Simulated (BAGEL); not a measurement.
# One shape, several levels: C2H5P (1-phosphapropene)

Wanted: a comparison of 6 runs (HF/3-21G, HF/def2-TZVP, HF/pcseg-2, B3LYP/6-31G*, PBE0/def2-SVP, B3LYP/6-311+G**) of C2H5P (1-phosphapropene). 

The calculation is run with BAGEL 1.2.2.

4 further runs of the same task are left out: 4 that didn't finish.

### 1 The molecule

C2H5P has 8 atoms, charge 0, and is taken as a singlet. SMILES: `[H]/P=C/C`. The shape is that of a GFN2-xTB optimisation.

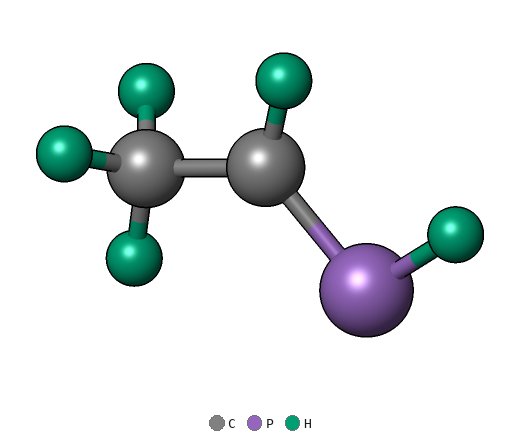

The structure, seen from a chosen angle (carbon grey, phosphorus purple, hydrogen teal).

### 2 The energy at HF/3-21G (run 1)

The input, calc.json:

```json
{ "bagel": [

{
  "title": "molecule",
  "basis": "3-21g",
  "df_basis": "qzvpp-jkfit",
  "angstrom": true,
  "geometry": [
    { "atom": "C", "xyz": [   -0.288830,    0.990390,   -0.215910 ] },
    { "atom": "C", "xyz": [    0.098600,   -0.443050,   -0.114550 ] },
    { "atom": "P", "xyz": [    0.503170,   -1.178460,    1.333820 ] },
    { "atom": "H", "xyz": [   -1.291840,    1.082420,   -0.636080 ] },
    { "atom": "H", "xyz": [    0.391570,    1.519930,   -0.884960 ] },
    { "atom": "H", "xyz": [   -0.270510,    1.474030,    0.758510 ] },
    { "atom": "H", "xyz": [    0.101940,   -0.989910,   -1.048870 ] },
    { "atom": "H", "xyz": [    0.755910,   -2.455350,    0.808030 ] }
  ]
},
{ "title": "hf", "df": false },
{ "title": "print", "file": "orbitals.molden", "orbitals": true }

]}
```

Started as:

```console
BAGEL_NUM_THREADS=1 BAGEL calc.json > calc.out
```

Output:

```text
* using 1 threads per process

  ===============================================================
  ===============================================================

  *** Geometry ***

  { "atom" : "C", "xyz" : [     -0.545810,      1.871566,     -0.408011 ] },
  { "atom" : "C", "xyz" : [      0.186327,     -0.837243,     -0.216468 ] },
  { "atom" : "P", "xyz" : [      0.950853,     -2.226967,      2.520555 ] },
  { "atom" : "H", "xyz" : [     -2.441224,      2.045477,     -1.202017 ] },
  { "atom" : "H", "xyz" : [      0.739960,      2.872251,     -1.672332 ] },
  { "atom" : "H", "xyz" : [     -0.511190,      2.785513,      1.433376 ] },
  { "atom" : "H", "xyz" : [      0.192639,     -1.870659,     -1.982077 ] },
  { "atom" : "H", "xyz" : [      1.428463,     -4.639939,      1.526955 ] },

  Number of auxiliary basis functions:      368

  Since a DF basis is specified, we compute 2- and 3-index integrals:
    o Being stored without compression. Storage requirement is 0.005 GB

  Number of basis functions:       41
  Number of electrons      :       32

    * METHOD: MOLECULE                             0.43

  *** RHF ***

  === Nuclear Repulsion ===
    96.5536001368

      * DIIS with orbital gradients will be used.

  === RHF iteration (3-21g) ===
      0       -410.23389543          0.06436326           0.17
      1       -415.20150871          0.09646340           0.22
      2       -416.91776576          0.02695801           0.22
      3       -417.13813160          0.00916108           0.27
      4       -417.15884844          0.00319447           0.23
      5       -417.16362850          0.00173696           0.29
      6       -417.16455505          0.00061693           0.30
      7       -417.16483301          0.00021475           0.44
      8       -417.16485980          0.00005046           0.25
      9       -417.16486098          0.00001188           0.14
     10       -417.16486103          0.00000472           0.35
     11       -417.16486104          0.00000125           0.24
     12       -417.16486104          0.00000074           0.11
     13       -417.16486104          0.00000016           0.11
     14       -417.16486104          0.00000007           0.18
     15       -417.16486104          0.00000002           0.25
     16       -417.16486104          0.00000001           0.16
    * SCF iteration converged.

    * Permanent dipole moment:
           (    0.157984,    -0.191962,     0.729082) a.u.

    * METHOD: HF                                   4.33

    * METHOD: PRINT                                0.02

  ===============================================================
```

Wall time 6 s (1 thread of Intel Xeon at 2.50GHz (Skylake/Cascade Lake), shared host); peak memory 0.079 GiB.

### 3 A single-point energy at HF/def2-TZVP (density fitting with qzvpp-jkfit) (run 2)

The input, job.json:

```json
{ "bagel": [

{
  "title": "molecule",
  "basis": "def2-tzvp.json",
  "df_basis": "qzvpp-jkfit",
  "geometry": [
    { "atom": "C", "xyz": [ -0.54580960,  1.87156586, -0.40801077 ] },
    { "atom": "C", "xyz": [  0.18632700, -0.83724316, -0.21646813 ] },
    { "atom": "P", "xyz": [  0.95085349, -2.22696665,  2.52055450 ] },
    { "atom": "H", "xyz": [ -2.44122380,  2.04547735, -1.20201699 ] },
    { "atom": "H", "xyz": [  0.73996006,  2.87225143, -1.67233203 ] },
    { "atom": "H", "xyz": [ -0.51118981,  2.78551300,  1.43337616 ] },
    { "atom": "H", "xyz": [  0.19263868, -1.87065879, -1.98207704 ] },
    { "atom": "H", "xyz": [  1.42846287, -4.63993904,  1.52695540 ] }
  ]
},
{
  "title": "hf"
},
{
  "title": "print",
  "file": "orbitals.molden",
  "orbitals": true
}

]}
```

The basis set def2-TZVP is read from a file made from the Basis Set Exchange's data (not shown).

Started as:

```console
BAGEL_NUM_THREADS=1 BAGEL job.json > job.out
```

Output:

```text
* using 1 threads per process

  ===============================================================
  ===============================================================

  *** Geometry ***

  { "atom" : "C", "xyz" : [     -0.545810,      1.871566,     -0.408011 ] },
  { "atom" : "C", "xyz" : [      0.186327,     -0.837243,     -0.216468 ] },
  { "atom" : "P", "xyz" : [      0.950853,     -2.226967,      2.520554 ] },
  { "atom" : "H", "xyz" : [     -2.441224,      2.045477,     -1.202017 ] },
  { "atom" : "H", "xyz" : [      0.739960,      2.872251,     -1.672332 ] },
  { "atom" : "H", "xyz" : [     -0.511190,      2.785513,      1.433376 ] },
  { "atom" : "H", "xyz" : [      0.192639,     -1.870659,     -1.982077 ] },
  { "atom" : "H", "xyz" : [      1.428463,     -4.639939,      1.526955 ] },

  Number of auxiliary basis functions:      368

  Since a DF basis is specified, we compute 2- and 3-index integrals:
    o Being stored without compression. Storage requirement is 0.049 GB

  Number of basis functions:      129
  Number of electrons      :       32

    * METHOD: MOLECULE                             1.22

  *** RHF ***

  === Nuclear Repulsion ===
    96.5536001390

      * DIIS with orbital gradients will be used.

  === RHF iteration (def2-tzvp.json) ===
      0       -419.21653857          0.01813191           0.55
      1       -419.32321326          0.01142754           0.24
      2       -419.38339910          0.00210837           0.21
      3       -419.38650570          0.00066401           0.28
      4       -419.38678984          0.00013421           0.45
      5       -419.38681997          0.00005719           0.35
      6       -419.38682548          0.00002378           0.36
      7       -419.38682656          0.00000833           0.35
      8       -419.38682671          0.00000312           0.44
      9       -419.38682673          0.00000082           0.41
     10       -419.38682673          0.00000032           0.47
     11       -419.38682673          0.00000009           0.27
     12       -419.38682673          0.00000004           0.26
     13       -419.38682673          0.00000001           0.26
     14       -419.38682673          0.00000000           0.51
    * SCF iteration converged.

    * Permanent dipole moment:
           (    0.128263,    -0.164335,     0.576747) a.u.

    * METHOD: HF                                   6.51

    * METHOD: PRINT                                0.18

  ===============================================================
```

Run time: 8.9 s. Hardware: 1 thread of Intel Xeon at 2.50GHz (Skylake/Cascade Lake), shared host; peak memory 0.13 GiB.

Runs 3 to 4 aren't shown in full; the table further down has their settings and results.

### 4 The energy at PBE0/def2-SVP (density fitting with qzvpp-jkfit) (run 5)

The input, input.json:

```json
{ "bagel" : [

{
  "title" : "molecule",
  "basis" : "svp",
  "df_basis" : "qzvpp-jkfit",
  "angstrom" : true,
  "geometry" : [
    { "atom" : "C", "xyz" : [      -0.288830,       0.990390,      -0.215910 ] },
    { "atom" : "C", "xyz" : [       0.098600,      -0.443050,      -0.114550 ] },
    { "atom" : "P", "xyz" : [       0.503170,      -1.178460,       1.333820 ] },
    { "atom" : "H", "xyz" : [      -1.291840,       1.082420,      -0.636080 ] },
    { "atom" : "H", "xyz" : [       0.391570,       1.519930,      -0.884960 ] },
    { "atom" : "H", "xyz" : [      -0.270510,       1.474030,       0.758510 ] },
    { "atom" : "H", "xyz" : [       0.101940,      -0.989910,      -1.048870 ] },
    { "atom" : "H", "xyz" : [       0.755910,      -2.455350,       0.808030 ] }
  ]
},

{ "title" : "ks", "xc_func" : "pbe0", "charge" : 0 },

{ "title" : "print", "file" : "orbitals.molden", "orbitals" : true }

]}
```

Started as:

```console
BAGEL_NUM_THREADS=1 BAGEL input.json > input.out
```

Output:

```text
* using 1 threads per process

  ===============================================================
  ===============================================================

  *** Geometry ***

  { "atom" : "C", "xyz" : [     -0.545810,      1.871566,     -0.408011 ] },
  { "atom" : "C", "xyz" : [      0.186327,     -0.837243,     -0.216468 ] },
  { "atom" : "P", "xyz" : [      0.950853,     -2.226967,      2.520555 ] },
  { "atom" : "H", "xyz" : [     -2.441224,      2.045477,     -1.202017 ] },
  { "atom" : "H", "xyz" : [      0.739960,      2.872251,     -1.672332 ] },
  { "atom" : "H", "xyz" : [     -0.511190,      2.785513,      1.433376 ] },
  { "atom" : "H", "xyz" : [      0.192639,     -1.870659,     -1.982077 ] },
  { "atom" : "H", "xyz" : [      1.428463,     -4.639939,      1.526955 ] },

  Number of auxiliary basis functions:      368

  Since a DF basis is specified, we compute 2- and 3-index integrals:
    o Being stored without compression. Storage requirement is 0.015 GB

  Number of basis functions:       71
  Number of electrons      :       32

    * METHOD: MOLECULE                             0.89

  *** Kohn-Sham DFT ***

    * Removing 13828 points whose weight is below 1.00e-10
    * Grid points: 105420

  === Nuclear Repulsion ===
    96.5536001368

       - DIIS with orbital gradients will be used.

  === KS iteration (pbe0 / svp) ===
      0       -396.75355752          0.11508641           0.93
      1       -387.30150874          0.17508284           1.64
      2       -396.06231641          0.15071007           1.14
      3       -418.20239757          0.07619953           1.03
      4       -419.35781311          0.04474089           1.40
      5       -419.98833345          0.01922681           1.60
      6       -420.12835159          0.00550791           1.24
      7       -420.14153842          0.00145568           1.69
      8       -420.14210206          0.00051348           0.96
      9       -420.14217794          0.00009833           1.61
     10       -420.14218246          0.00001729           1.45
     11       -420.14218256          0.00000272           1.49
     12       -420.14218256          0.00000102           1.75
     13       -420.14218256          0.00000012           1.16
     14       -420.14218256          0.00000004           1.26
     15       -420.14218256          0.00000002           2.13
     16       -420.14218256          0.00000001           1.10
    * SCF iteration converged.

    * Permanent dipole moment:
           (    0.119024,    -0.142334,     0.552528) a.u.

    * METHOD: KS                                  26.85

    * METHOD: PRINT                                0.08

  ===============================================================
```

It took 29 s on 1 thread of Intel Xeon at 2.50GHz (Skylake/Cascade Lake), shared host; peak memory 0.34 GiB.

### 5 The energy at B3LYP/6-311+G(d,p) (density fitting with qzvpp-jkfit) (run 6)

The input, job.json:

```json
{ "bagel" : [

{
  "title" : "molecule",
  "basis" : "6-311+gss.json",
  "df_basis" : "qzvpp-jkfit",
  "geometry" : [
    { "atom" : "C", "xyz" : [    -0.54580960,     1.87156586,    -0.40801077 ] },
    { "atom" : "C", "xyz" : [     0.18632700,    -0.83724316,    -0.21646813 ] },
    { "atom" : "P", "xyz" : [     0.95085349,    -2.22696665,     2.52055450 ] },
    { "atom" : "H", "xyz" : [    -2.44122380,     2.04547735,    -1.20201699 ] },
    { "atom" : "H", "xyz" : [     0.73996006,     2.87225143,    -1.67233203 ] },
    { "atom" : "H", "xyz" : [    -0.51118981,     2.78551300,     1.43337616 ] },
    { "atom" : "H", "xyz" : [     0.19263868,    -1.87065879,    -1.98207704 ] },
    { "atom" : "H", "xyz" : [     1.42846287,    -4.63993904,     1.52695540 ] }
  ]
},

{ "title" : "ks", "xc_func" : "b3lyp" },

{ "title" : "print", "file" : "orbitals.molden", "orbitals" : true }

]}
```

The basis set 6-311+G** is read from a file made from the Basis Set Exchange's data (not shown).

Started as:

```console
BAGEL_NUM_THREADS=1 BAGEL job.json > job.out
```

Output:

```text
* using 1 threads per process

  ===============================================================
  ===============================================================

  *** Geometry ***

  { "atom" : "C", "xyz" : [     -0.545810,      1.871566,     -0.408011 ] },
  { "atom" : "C", "xyz" : [      0.186327,     -0.837243,     -0.216468 ] },
  { "atom" : "P", "xyz" : [      0.950853,     -2.226967,      2.520554 ] },
  { "atom" : "H", "xyz" : [     -2.441224,      2.045477,     -1.202017 ] },
  { "atom" : "H", "xyz" : [      0.739960,      2.872251,     -1.672332 ] },
  { "atom" : "H", "xyz" : [     -0.511190,      2.785513,      1.433376 ] },
  { "atom" : "H", "xyz" : [      0.192639,     -1.870659,     -1.982077 ] },
  { "atom" : "H", "xyz" : [      1.428463,     -4.639939,      1.526955 ] },

  Number of auxiliary basis functions:      368

  Since a DF basis is specified, we compute 2- and 3-index integrals:
    o Being stored without compression. Storage requirement is 0.032 GB

  Number of basis functions:      104
  Number of electrons      :       32

    * METHOD: MOLECULE                             0.95

  *** Kohn-Sham DFT ***

    * Removing 13828 points whose weight is below 1.00e-10
    * Grid points: 105420

  === Nuclear Repulsion ===
    96.5536001390

       - DIIS with orbital gradients will be used.

  === KS iteration (b3lyp / 6-311+gss.json) ===
      0       -325.32466583          0.30001450           1.64
      1       -249.08031111          0.20646845           1.58
      2       -286.31010109          0.25479020           1.37
      3       -394.76523172          0.15621991           1.87
      4       -407.19485619          0.12961245           1.20
      5       -419.02757949          0.06409530           1.42
      6       -418.83183712          0.06831742           1.27
      7       -417.51407099          0.06473845           1.74
      8       -420.30233806          0.02320804           1.63
      9       -420.53480217          0.01308004           2.13
     10       -420.58974233          0.00202898           2.62
     11       -420.59128235          0.00082592           2.41
     12       -420.59153877          0.00019131           1.41
     13       -420.59155323          0.00003257           1.77
     14       -420.59155345          0.00001433           1.30
     15       -420.59155354          0.00000544           1.57
     16       -420.59155356          0.00000166           1.34
     17       -420.59155356          0.00000043           1.92
     18       -420.59155356          0.00000008           2.33
     19       -420.59155356          0.00000004           2.13
     20       -420.59155356          0.00000001           1.82
     21       -420.59155356          0.00000000           2.27
    * SCF iteration converged.

    * Permanent dipole moment:
           (    0.121267,    -0.159208,     0.538041) a.u.

    * METHOD: KS                                  42.68

    * METHOD: PRINT                                0.03

  ===============================================================
```

It took 45 s on 1 thread of Intel Xeon at 2.50GHz (Skylake/Cascade Lake), shared host; peak memory 0.48 GiB.

### 6 All runs side by side

| run | level | integral approximation | Cartesian functions | energy (Eh) | dipole moment (D) | HOMO energy (eV) | LUMO energy (eV) | wall time |
| --- | --- | --- | --- | --- | --- | --- | --- | --- |
| 1 | HF/3-21G | none | no | -417.164861 | 1.96 | -9.33 | 2.28 | 6 s |
| 2 | HF/def2-TZVP (density fitting with qzvpp-jkfit) | qzvpp-jkfit | no | -419.386827 | 1.56 | -9.27 | 2.04 | 8.9 s |
| 3 | HF/pcseg-2 (density fitting with qzvpp-jkfit) | qzvpp-jkfit | no | -419.381779 | 1.58 | -9.28 | 1.92 | 9.4 s |
| 4 | B3LYP/6-31G* (density fitting with qzvpp-jkfit, Cartesian functions) | qzvpp-jkfit | yes | -420.538881 | 1.69 | – | – | 41 s |
| 5 | PBE0/def2-SVP (density fitting with qzvpp-jkfit) | qzvpp-jkfit | no | -420.142183 | 1.48 | -7.19 | -1.31 | 29 s |
| 6 | B3LYP/6-311+G** (density fitting with qzvpp-jkfit) | qzvpp-jkfit | no | -420.591554 | 1.46 | -7.06 | -1.72 | 45 s |

### 7 What came out

| quantity | value |
| --- | --- |
| run 6: total energy | -420.59155 Eh |
| run 6: dipole moment | 1.46 D |
| run 6: HOMO energy | -7.06 eV |
| run 6: LUMO energy | -1.72 eV |
| run 6: HOMO–LUMO gap | 5.34 eV |

What this shows: The dipole moment (its size) runs from 1.46 D (B3LYP/6-311+G**) to 1.96 D (HF/3-21G). The two ends differ in method and basis. Over runs 1, 2, 3, 5, 6 the HOMO–LUMO gap runs from 5.34 eV (B3LYP/6-311+G**) to 11.60 eV (HF/3-21G). Totals of different functionals can't be ranked against each other. All runs together took 2.3 min, the longest 45 s.
